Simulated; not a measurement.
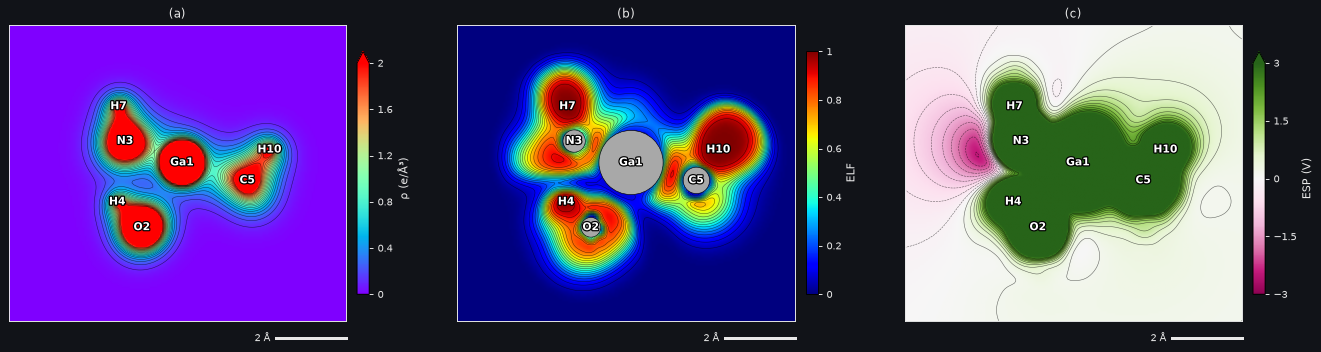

*CH₆GaNO. (a) electron density; (b) electron localisation function; (c) electrostatic potential on the plane of atoms O2, Ga1 and C5. Grey discs cover the atomic cores in the ELF map.*

The product side of a reaction path; geometry: PBE0-D4/def2-TZVP.

Theory: RKS PBE0-D4/def2-TZVPP.

Input

```
crystal:
  periodic: [false, false, false]
  atoms:
    - {symbol: Ga, position_ang: [-0.043871, 0.542103, -0.132700]}
    - {symbol: O, position_ang: [-1.008891, -1.341897, -0.640815]}
    - {symbol: N, position_ang: [-0.972446, 1.006358, -1.524317]}
    - {symbol: H, position_ang: [-1.350240, -0.692003, -1.335149]}
    - {symbol: C, position_ang: [1.067216, 0.189836, 1.413454]}
    - {symbol: H, position_ang: [-0.513518, -2.026570, -1.098545]}
    - {symbol: H, position_ang: [-1.019481, 1.972519, -1.821706]}
    - {symbol: H, position_ang: [1.865473, -0.506449, 1.150878]}
    - {symbol: H, position_ang: [0.460746, -0.255723, 2.203181]}
    - {symbol: H, position_ang: [1.515011, 1.111626, 1.785520]}
basis:
  gaussian: {orbitals: def2-TZVPP}
hamiltonian: {xc: pbe0, dispersion: d4}
output: {orbitals: {seedname: orbitals}}
```

Launched as:

```sh
dft run in.yaml --threads 4 --pin off --events-out ev --progress --plain --max-ram 9574MiB
```

Interpret the plot.

Atoms in the plane: Ga, O, N, H and C.
Ga–N (1.74 Å): the density is about 1.1 e/Å³ at the midpoint; the ELF peaks at about 0.80 in the valence shell of N, 0.6 Å from its nucleus, and is about 0.35 at the midpoint.
C–Ga (1.94 Å): ρ at the midpoint is about 0.84 e/Å³; the ELF peaks at about 0.90 in the valence shell of C, 0.7 Å from its nucleus, and is about 0.55 at the midpoint.
Ga–O (2.18 Å): ρ at the midpoint is about 0.36 e/Å³; the ELF peaks at about 0.85 in the valence shell of O, 0.6 Å from its nucleus, and is about 0.20 at the midpoint.
N–H (1.01 Å): the density is about 2.9 e/Å³ at the midpoint; the ELF climbs to about 1 towards the hydrogen, as it does in any bond to H; a covalent bond by its length.
C–H (1.09 Å): ρ is about 2 e/Å³ halfway; the ELF climbs to about 1 towards the hydrogen: an ordinary covalent bond to hydrogen.
The ELF also peaks beside N3, away from the bonds: lone-pair regions.
Outside the dense part of the molecule the potential is most negative (−2.4 V) near N3.

The PBE0-D4/def2-TZVPP run behind this (10 atoms in its input) took 2.7 s (wall time) on 4 threads of Arm Neoverse V1. The host was shared, and the program was a development build.
